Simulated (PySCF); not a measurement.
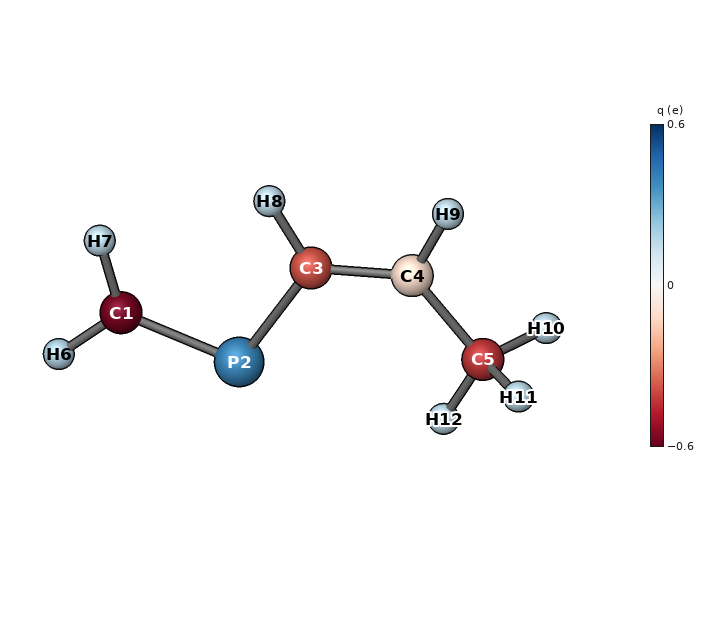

Atoms are coloured by their IAO charges. The geometry was computed by an optimisation with PBE0-D3(BJ)/def2-SVP. No frequency run is at hand to confirm it as a minimum. Method: PBE0/pcSseg-1 in benzene (IEF-PCM) (PySCF 2.14.0).

Which atom carries the highest charge (most positive or least negative)?

P2 (0.38 e).

And the lowest?

C1 (−0.57 e).

List the IAO charges.

```tsv
atom	value (e)
C1	−0.57
P2	0.38
C3	−0.38
C4	−0.10
C5	−0.43
H6	0.17
H7	0.15
H8	0.15
H9	0.15
H10	0.16
H11	0.16
H12	0.15
```

The PBE0/pcSseg-1 NMR shielding run behind this (12 atoms in its input) took 18 s on one thread of Arm Neoverse N1, with a peak memory of 0.72 GiB. The host was shared with other jobs, which can slow a run.
